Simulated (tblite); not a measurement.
Run report: C3H9BF2Si, geometry relaxation (part 3 of 4)

The same run, continued: C3H9BF2Si; GFN2-xTB geometry optimisation, gas phase (tblite 0.8.0). It belongs to a series of runs on one base structure; here: constitutional isomer.

Geometry of the input (Å):
```
C  2.1074  -0.0835  0.3699
C  0.7032  -0.6991  0.2258
C  -0.3014  0.2587  -0.3943
Si -1.9053  -0.6357  -0.8065
B  -0.6601  1.4903  0.5705
F  -1.2048  1.2570  1.8805
F  -0.3845  2.8464  0.1283
H  2.0826  0.7870  1.0734
H  2.8107  -0.8400  0.7737
H  2.4643  0.2569  -0.6160
H  0.3534  -1.0416  1.2346
H  0.8022  -1.6092  -0.4057
H  0.0905  0.6586  -1.3433
H  -2.4826  -1.1883  0.4354
H  -2.8602  0.2955  -1.4209
H  -1.6229  -1.7439  -1.7168
```

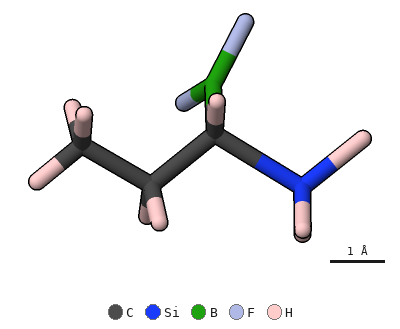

**Figure 1.** The geometry at step 37 of the log (stick view, seen at a tilt).

**Trajectory as extended XYZ, continued**
```
16
Properties=species:S:1:pos:R:3:forces:R:3 step=29 energy=-640.62284
C     2.0859   -0.1067    0.3976   -0.0240  -0.0210   0.0180
C     0.7047   -0.7323    0.2263    0.0110  -0.0090   0.0120
C    -0.2821    0.2770   -0.3771    0.0400  -0.0110  -0.0020
Si   -1.9352   -0.6045   -0.8093    0.0620   0.0280   0.0240
B    -0.6044    1.4758    0.5563    0.0170   0.0490   0.0060
F    -0.7467    1.3696    1.8685    0.0030  -0.0030  -0.0110
F    -0.8421    2.6976    0.1030   -0.0510   0.0170   0.0070
H     2.0301    0.7591    1.0554   -0.0030  -0.0050  -0.0190
H     2.7826   -0.8216    0.8304    0.0020  -0.0020  -0.0350
H     2.4696    0.2190   -0.5688    0.0270  -0.0140   0.0630
H     0.3244   -1.0640    1.1944    0.0550   0.0010   0.0140
H     0.7907   -1.6124   -0.4173   -0.0240   0.0330   0.0020
H     0.1304    0.6437   -1.3209   -0.0100   0.0160  -0.0270
H    -2.5177   -1.1505    0.4150   -0.0270  -0.0420   0.0030
H    -2.8670    0.3299   -1.4373    0.0020  -0.0010  -0.0300
H    -1.5307   -1.6709   -1.7276   -0.0810  -0.0360  -0.0250
16
Properties=species:S:1:pos:R:3:forces:R:3 step=30 energy=-640.62608
C     2.0858   -0.1083    0.4003    0.0110  -0.0260   0.0340
C     0.7052   -0.7332    0.2274    0.0220   0.0160  -0.0050
C    -0.2780    0.2782   -0.3737   -0.0280  -0.0120  -0.0410
Si   -1.9297   -0.6014   -0.8106   -0.0490  -0.0300  -0.0090
B    -0.6056    1.4771    0.5572    0.0340   0.0670   0.0260
F    -0.6968    1.3844    1.8754   -0.0090   0.0010  -0.0370
F    -0.8955    2.6858    0.0972   -0.0430  -0.0110   0.0180
H     2.0297    0.7582    1.0573    0.0030  -0.0140  -0.0180
H     2.7763   -0.8268    0.8348    0.0370  -0.0060  -0.0010
H     2.4810    0.2149   -0.5631   -0.0230  -0.0200   0.0650
H     0.3199   -1.0648    1.1946    0.0930  -0.0030  -0.0150
H     0.7937   -1.6110   -0.4196   -0.0420   0.0310   0.0200
H     0.1272    0.6450   -1.3202    0.0200   0.0210  -0.0280
H    -2.5180   -1.1515    0.4135    0.0010  -0.0100  -0.0500
H    -2.8589    0.3359   -1.4452    0.0360  -0.0330   0.0080
H    -1.5440   -1.6739   -1.7365   -0.0660   0.0270   0.0330
16
Properties=species:S:1:pos:R:3:forces:R:3 step=31 energy=-640.62719
C     2.0862   -0.1094    0.4020    0.0220  -0.0240   0.0370
C     0.7058   -0.7329    0.2275    0.0130   0.0220  -0.0110
C    -0.2773    0.2782   -0.3728   -0.0350   0.0090  -0.0410
Si   -1.9284   -0.6009   -0.8118   -0.0680  -0.0350  -0.0150
B    -0.6057    1.4781    0.5578    0.0280   0.0650   0.0260
F    -0.6713    1.3927    1.8785   -0.0120   0.0040  -0.0590
F    -0.9234    2.6793    0.0949   -0.0320  -0.0300   0.0280
H     2.0299    0.7573    1.0580    0.0060  -0.0080  -0.0060
H     2.7736   -0.8296    0.8374    0.0510  -0.0110   0.0140
H     2.4863    0.2127   -0.5594   -0.0340  -0.0180   0.0500
H     0.3187   -1.0649    1.1937    0.1000  -0.0070  -0.0080
H     0.7950   -1.6096   -0.4200   -0.0450   0.0170   0.0110
H     0.1262    0.6458   -1.3197    0.0240   0.0210  -0.0290
H    -2.5176   -1.1518    0.4118    0.0010  -0.0060  -0.0530
H    -2.8538    0.3385   -1.4490    0.0320  -0.0310   0.0150
H    -1.5517   -1.6746   -1.7403   -0.0520   0.0330   0.0410
16
Properties=species:S:1:pos:R:3:forces:R:3 step=32 energy=-640.62884
C     2.0871   -0.1115    0.4048    0.0340  -0.0130   0.0320
C     0.7070   -0.7317    0.2273   -0.0080   0.0250  -0.0180
C    -0.2772    0.2782   -0.3725   -0.0270   0.0450  -0.0280
Si   -1.9279   -0.6011   -0.8132   -0.0600  -0.0220  -0.0160
B    -0.6048    1.4805    0.5586    0.0090   0.0270  -0.0150
F    -0.6411    1.4042    1.8801   -0.0090  -0.0020  -0.0330
F    -0.9587    2.6708    0.0943   -0.0190  -0.0240   0.0200
H     2.0304    0.7558    1.0586    0.0110   0.0050   0.0240
H     2.7714   -0.8335    0.8405    0.0620  -0.0190   0.0390
H     2.4931    0.2097   -0.5532   -0.0350  -0.0100   0.0050
H     0.3199   -1.0647    1.1924    0.0870  -0.0130   0.0150
H     0.7953   -1.6070   -0.4202   -0.0390  -0.0140  -0.0120
H     0.1257    0.6474   -1.3195    0.0190   0.0130  -0.0240
H    -2.5173   -1.1533    0.4087   -0.0070  -0.0060  -0.0370
H    -2.8460    0.3407   -1.4539    0.0080  -0.0120   0.0140
H    -1.5648   -1.6756   -1.7444   -0.0240   0.0200   0.0350
16
Properties=species:S:1:pos:R:3:forces:R:3 step=33 energy=-640.62984
C     2.0880   -0.1132    0.4073    0.0340  -0.0040   0.0160
C     0.7076   -0.7309    0.2270   -0.0150   0.0210  -0.0180
C    -0.2772    0.2789   -0.3733   -0.0110   0.0480  -0.0120
Si   -1.9287   -0.6014   -0.8140   -0.0270   0.0020  -0.0070
B    -0.6033    1.4824    0.5584   -0.0150  -0.0030  -0.0310
F    -0.6255    1.4101    1.8800   -0.0030  -0.0030  -0.0190
F    -0.9781    2.6662    0.0946   -0.0110  -0.0110   0.0110
H     2.0307    0.7552    1.0591    0.0140   0.0050   0.0420
H     2.7719   -0.8357    0.8426    0.0530  -0.0170   0.0490
H     2.4955    0.2077   -0.5491   -0.0220  -0.0010  -0.0280
H     0.3233   -1.0650    1.1923    0.0590  -0.0120   0.0230
H     0.7940   -1.6058   -0.4207   -0.0290  -0.0230  -0.0200
H     0.1261    0.6488   -1.3203    0.0100   0.0010  -0.0140
H    -2.5178   -1.1544    0.4063   -0.0150  -0.0090  -0.0180
H    -2.8423    0.3415   -1.4562   -0.0140   0.0070   0.0070
H    -1.5717   -1.6754   -1.7457   -0.0070   0.0010   0.0190
16
Properties=species:S:1:pos:R:3:forces:R:3 step=35 energy=-640.63089
C     2.0899   -0.1153    0.4107    0.0200   0.0040  -0.0130
C     0.7078   -0.7303    0.2263    0.0090   0.0020   0.0000
C    -0.2766    0.2815   -0.3751    0.0090  -0.0020   0.0060
Si   -1.9305   -0.6004   -0.8142    0.0170   0.0270   0.0030
B    -0.6016    1.4846    0.5563   -0.0420  -0.0140  -0.0150
F    -0.6130    1.4135    1.8783    0.0020  -0.0020  -0.0140
F    -0.9953    2.6630    0.0953   -0.0030   0.0030   0.0010
H     2.0305    0.7548    1.0612    0.0210  -0.0220   0.0350
H     2.7758   -0.8375    0.8466    0.0080   0.0080   0.0320
H     2.4954    0.2056   -0.5462    0.0060   0.0060  -0.0350
H     0.3308   -1.0666    1.1940    0.0080   0.0020   0.0010
H     0.7897   -1.6058   -0.4226   -0.0090   0.0010  -0.0050
H     0.1280    0.6501   -1.3229   -0.0040  -0.0120   0.0030
H    -2.5207   -1.1561    0.4033   -0.0170  -0.0070   0.0000
H    -2.8418    0.3422   -1.4573   -0.0290   0.0230   0.0000
H    -1.5757   -1.6743   -1.7449    0.0040  -0.0160   0.0030
16
Properties=species:S:1:pos:R:3:forces:R:3 step=36 energy=-640.63116
C     2.0909   -0.1157    0.4111    0.0110   0.0020  -0.0160
C     0.7079   -0.7303    0.2260    0.0220  -0.0040   0.0070
C    -0.2762    0.2824   -0.3755    0.0110  -0.0220   0.0070
Si   -1.9307   -0.5993   -0.8141    0.0120   0.0190   0.0000
B    -0.6023    1.4847    0.5553   -0.0350  -0.0040   0.0000
F    -0.6111    1.4134    1.8774    0.0000   0.0000  -0.0170
F    -0.9981    2.6628    0.0953   -0.0040   0.0020   0.0000
H     2.0307    0.7542    1.0627    0.0220  -0.0300   0.0180
H     2.7774   -0.8374    0.8485   -0.0080   0.0170   0.0130
H     2.4948    0.2053   -0.5468    0.0130   0.0040  -0.0160
H     0.3331   -1.0671    1.1946   -0.0040   0.0070  -0.0090
H     0.7882   -1.6061   -0.4233   -0.0020   0.0130   0.0030
H     0.1285    0.6499   -1.3236   -0.0040  -0.0110   0.0040
H    -2.5221   -1.1566    0.4025   -0.0120  -0.0020  -0.0030
H    -2.8432    0.3428   -1.4572   -0.0230   0.0190   0.0030
H    -1.5755   -1.6741   -1.7442    0.0020  -0.0090   0.0050
16
Properties=species:S:1:pos:R:3:forces:R:3 step=37 energy=-640.63137
C     2.0920   -0.1159    0.4111    0.0020   0.0000  -0.0110
C     0.7085   -0.7301    0.2259    0.0240  -0.0070   0.0100
C    -0.2758    0.2826   -0.3756    0.0100  -0.0270   0.0050
Si   -1.9306   -0.5982   -0.8142    0.0000   0.0070  -0.0040
B    -0.6037    1.4845    0.5545   -0.0200   0.0020   0.0070
F    -0.6091    1.4137    1.8767   -0.0050   0.0010  -0.0130
F    -1.0008    2.6624    0.0952   -0.0080   0.0000  -0.0020
H     2.0316    0.7530    1.0643    0.0210  -0.0280   0.0040
H     2.7783   -0.8372    0.8503   -0.0130   0.0190  -0.0050
H     2.4950    0.2052   -0.5476    0.0160   0.0010   0.0050
H     0.3345   -1.0673    1.1947   -0.0090   0.0100  -0.0100
H     0.7872   -1.6059   -0.4237    0.0050   0.0160   0.0050
H     0.1286    0.6496   -1.3239   -0.0020  -0.0090   0.0030
H    -2.5231   -1.1569    0.4018   -0.0080   0.0030  -0.0080
H    -2.8442    0.3438   -1.4572   -0.0130   0.0120   0.0070
H    -1.5758   -1.6743   -1.7438    0.0010  -0.0010   0.0080
16
Properties=species:S:1:pos:R:3:forces:R:3 step=38 energy=-640.63152
C     2.0931   -0.1161    0.4111   -0.0030  -0.0010  -0.0040
C     0.7094   -0.7298    0.2260    0.0150  -0.0060   0.0070
C    -0.2755    0.2823   -0.3753    0.0050  -0.0170   0.0020
Si   -1.9306   -0.5974   -0.8147   -0.0110  -0.0020  -0.0070
B    -0.6054    1.4843    0.5541   -0.0050   0.0110   0.0100
F    -0.6046    1.4151    1.8763   -0.0100   0.0020  -0.0150
F    -1.0063    2.6611    0.0948   -0.0080  -0.0110   0.0000
H     2.0331    0.7515    1.0659    0.0180  -0.0160  -0.0050
H     2.7783   -0.8372    0.8521   -0.0080   0.0120  -0.0170
H     2.4961    0.2049   -0.5479    0.0170   0.0000   0.0170
H     0.3350   -1.0672    1.1944   -0.0070   0.0080  -0.0040
H     0.7870   -1.6054   -0.4239    0.0100   0.0110   0.0030
H     0.1284    0.6493   -1.3238    0.0000  -0.0070   0.0010
H    -2.5237   -1.1570    0.4009   -0.0060   0.0070  -0.0110
H    -2.8445    0.3452   -1.4575   -0.0060   0.0060   0.0110
H    -1.5771   -1.6747   -1.7438    0.0010   0.0050   0.0100
16
Properties=species:S:1:pos:R:3:forces:R:3 step=39 energy=-640.63160
C     2.0938   -0.1161    0.4108   -0.0030  -0.0020   0.0020
C     0.7102   -0.7295    0.2261    0.0010  -0.0020   0.0030
C    -0.2755    0.2817   -0.3751    0.0000  -0.0030   0.0000
Si   -1.9307   -0.5972   -0.8150   -0.0130  -0.0040  -0.0050
B    -0.6066    1.4841    0.5539    0.0090  -0.0030  -0.0030
F    -0.6037    1.4161    1.8757   -0.0120  -0.0030   0.0090
F    -1.0082    2.6604    0.0951   -0.0140   0.0010  -0.0110
H     2.0346    0.7503    1.0667    0.0130  -0.0020  -0.0050
H     2.7781   -0.8371    0.8526    0.0010   0.0000  -0.0190
H     2.4972    0.2049   -0.5479    0.0160   0.0000   0.0180
H     0.3352   -1.0667    1.1942   -0.0040   0.0050   0.0040
H     0.7872   -1.6047   -0.4239    0.0130   0.0010  -0.0010
H     0.1281    0.6490   -1.3236    0.0010  -0.0050  -0.0010
H    -2.5240   -1.1572    0.4003   -0.0070   0.0070  -0.0100
H    -2.8445    0.3461   -1.4575   -0.0030   0.0040   0.0120
H    -1.5786   -1.6753   -1.7437    0.0020   0.0060   0.0080
16
Properties=species:S:1:pos:R:3:forces:R:3 step=40 energy=-640.63165
C     2.0943   -0.1165    0.4112   -0.0010  -0.0010   0.0060
C     0.7108   -0.7294    0.2262   -0.0110   0.0020  -0.0030
C    -0.2753    0.2812   -0.3749   -0.0060   0.0100  -0.0020
Si   -1.9311   -0.5969   -0.8159   -0.0100  -0.0010  -0.0020
B    -0.6074    1.4840    0.5538    0.0070   0.0130   0.0030
F    -0.5962    1.4187    1.8762   -0.0150   0.0020  -0.0160
F    -1.0173    2.6580    0.0941   -0.0040  -0.0270   0.0040
H     2.0359    0.7493    1.0675    0.0080   0.0100  -0.0010
H     2.7775   -0.8375    0.8536    0.0110  -0.0130  -0.0160
H     2.4992    0.2042   -0.5468    0.0130   0.0020   0.0120
H     0.3350   -1.0664    1.1938    0.0000   0.0010   0.0090
H     0.7878   -1.6041   -0.4241    0.0140  -0.0060  -0.0040
H     0.1277    0.6490   -1.3234    0.0020  -0.0060  -0.0010
H    -2.5244   -1.1569    0.3993   -0.0100   0.0070  -0.0060
H    -2.8437    0.3476   -1.4580   -0.0030   0.0030   0.0120
H    -1.5804   -1.6754   -1.7442    0.0050   0.0040   0.0050
16
Properties=species:S:1:pos:R:3:forces:R:3 step=41 energy=-640.63171
C     2.0943   -0.1165    0.4112    0.0020  -0.0010   0.0060
C     0.7109   -0.7294    0.2263   -0.0130   0.0040  -0.0040
C    -0.2754    0.2811   -0.3749   -0.0070   0.0110  -0.0020
Si   -1.9314   -0.5969   -0.8159   -0.0040   0.0030   0.0010
B    -0.6073    1.4841    0.5537    0.0080   0.0000  -0.0050
F    -0.5977    1.4186    1.8757   -0.0130  -0.0010   0.0010
F    -1.0167    2.6579    0.0944   -0.0090  -0.0120  -0.0060
H     2.0365    0.7491    1.0675    0.0060   0.0130   0.0020
H     2.7777   -0.8375    0.8530    0.0130  -0.0170  -0.0110
H     2.4998    0.2044   -0.5464    0.0110   0.0030   0.0050
H     0.3350   -1.0661    1.1940    0.0000   0.0000   0.0080
H     0.7881   -1.6040   -0.4241    0.0130  -0.0080  -0.0030
H     0.1278    0.6488   -1.3234    0.0020  -0.0060  -0.0010
H    -2.5247   -1.1569    0.3990   -0.0110   0.0050  -0.0030
H    -2.8440    0.3477   -1.4576   -0.0050   0.0040   0.0100
H    -1.5806   -1.6754   -1.7439    0.0050   0.0020   0.0020
16
Properties=species:S:1:pos:R:3:forces:R:3 step=42 energy=-640.63182
C     2.0946   -0.1167    0.4114    0.0080   0.0010   0.0050
C     0.7110   -0.7294    0.2264   -0.0090   0.0060  -0.0050
C    -0.2754    0.2810   -0.3750   -0.0050   0.0070  -0.0030
Si   -1.9322   -0.5967   -0.8162    0.0090   0.0100   0.0070
B    -0.6072    1.4842    0.5534    0.0040  -0.0160  -0.0120
F    -0.5989    1.4188    1.8750   -0.0090  -0.0040   0.0180
F    -1.0182    2.6571    0.0942   -0.0120   0.0060  -0.0150
H     2.0380    0.7488    1.0678    0.0010   0.0140   0.0070
H     2.7785   -0.8378    0.8519    0.0110  -0.0230  -0.0030
H     2.5013    0.2045   -0.5454    0.0050   0.0060  -0.0070
H     0.3354   -1.0657    1.1944    0.0010  -0.0020   0.0010
H     0.7889   -1.6038   -0.4243    0.0090  -0.0060   0.0030
H     0.1281    0.6481   -1.3236    0.0000  -0.0050  -0.0020
H    -2.5260   -1.1565    0.3982   -0.0130   0.0030   0.0030
H    -2.8449    0.3485   -1.4565   -0.0060   0.0060   0.0060
H    -1.5805   -1.6752   -1.7431    0.0050  -0.0020  -0.0040
16
Properties=species:S:1:pos:R:3:forces:R:3 step=43 energy=-640.63192
C     2.0952   -0.1170    0.4117    0.0120   0.0020   0.0030
C     0.7112   -0.7294    0.2264    0.0010   0.0070  -0.0030
C    -0.2754    0.2810   -0.3752    0.0000   0.0010  -0.0030
Si   -1.9330   -0.5959   -0.8164    0.0150   0.0110   0.0100
B    -0.6074    1.4842    0.5528   -0.0010  -0.0200  -0.0100
F    -0.5988    1.4190    1.8744   -0.0070  -0.0030   0.0200
F    -1.0215    2.6557    0.0935   -0.0110   0.0110  -0.0170
H     2.0398    0.7484    1.0685   -0.0030   0.0100   0.0070
H     2.7795   -0.8385    0.8512    0.0050  -0.0240   0.0010
H     2.5031    0.2046   -0.5444   -0.0020   0.0060  -0.0120
H     0.3358   -1.0654    1.1949    0.0010  -0.0030  -0.0070
H     0.7898   -1.6038   -0.4246    0.0040  -0.0010   0.0100
H     0.1284    0.6472   -1.3239   -0.0010  -0.0020  -0.0030
H    -2.5279   -1.1560    0.3971   -0.0120   0.0020   0.0080
H    -2.8462    0.3497   -1.4552   -0.0040   0.0060   0.0030
H    -1.5800   -1.6749   -1.7422    0.0030  -0.0020  -0.0070
16
Properties=species:S:1:pos:R:3:forces:R:3 step=44 energy=-640.63200
C     2.0961   -0.1172    0.4121    0.0130   0.0020   0.0020
C     0.7115   -0.7293    0.2264    0.0110   0.0060   0.0000
C    -0.2753    0.2809   -0.3753    0.0070  -0.0040  -0.0020
Si   -1.9335   -0.5948   -0.8166    0.0120   0.0060   0.0100
B    -0.6080    1.4840    0.5521   -0.0050  -0.0150  -0.0040
F    -0.5981    1.4192    1.8740   -0.0070   0.0000   0.0120
F    -1.0258    2.6542    0.0923   -0.0080   0.0070  -0.0120
H     2.0416    0.7479    1.0696   -0.0050   0.0040   0.0040
H     2.7805   -0.8395    0.8508   -0.0030  -0.0200   0.0010
H     2.5049    0.2048   -0.5437   -0.0080   0.0050  -0.0100
H     0.3363   -1.0653    1.1951    0.0020  -0.0030  -0.0120
H     0.7908   -1.6037   -0.4247    0.0010   0.0020   0.0130
H     0.1286    0.6461   -1.3243   -0.0010   0.0020  -0.0050
H    -2.5301   -1.1553    0.3959   -0.0100   0.0020   0.0090
H    -2.8476    0.3512   -1.4538    0.0020   0.0030   0.0010
H    -1.5794   -1.6745   -1.7415    0.0000   0.0020  -0.0080
```

Time and hardware: the GFN2-xTB geometry optimisation behind this (16 atoms in its input) took 0.31 s of wall time on one thread of Arm Neoverse V2, with a peak memory of 0.18 GiB. The host was shared with other jobs.
